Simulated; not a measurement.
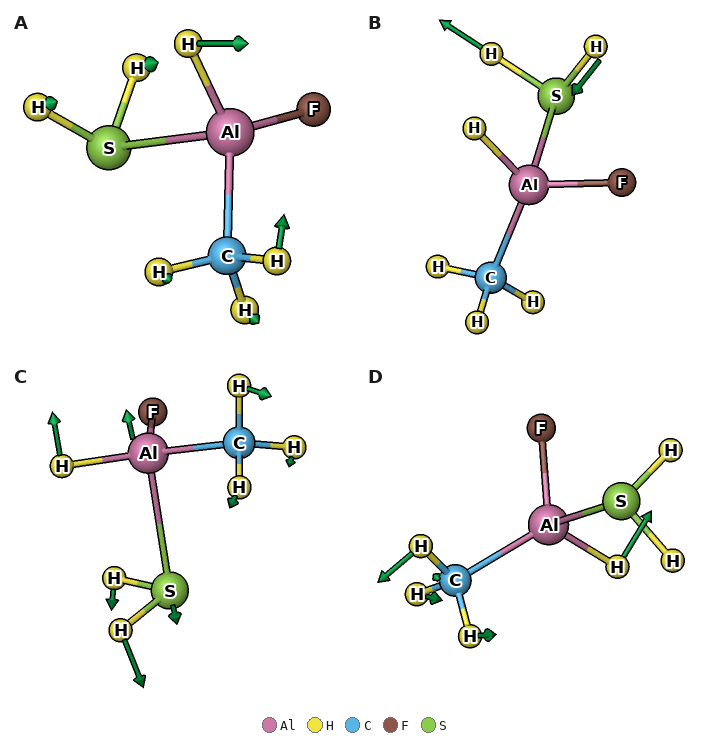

4 normal modes of one molecule or complex, as arrows. Harmonic vibrations computed with RKS PBE0-D4/def2-TZVP at a stationary point of the same level.

Match the panels to the wavenumbers 225 cm⁻¹, 546 cm⁻¹, 721 cm⁻¹, 2725 cm⁻¹.

A: 546 cm⁻¹, angle bending
B: 2725 cm⁻¹, out-of-phase stretching of 2 S–H bonds
C: 225 cm⁻¹
D: 721 cm⁻¹, angle bending

The PBE0-D4/def2-TZVP vibrational analysis behind this (10 atoms in its input) took 1.8 min of wall time on 4 threads (processor not recorded). The program was a development build.
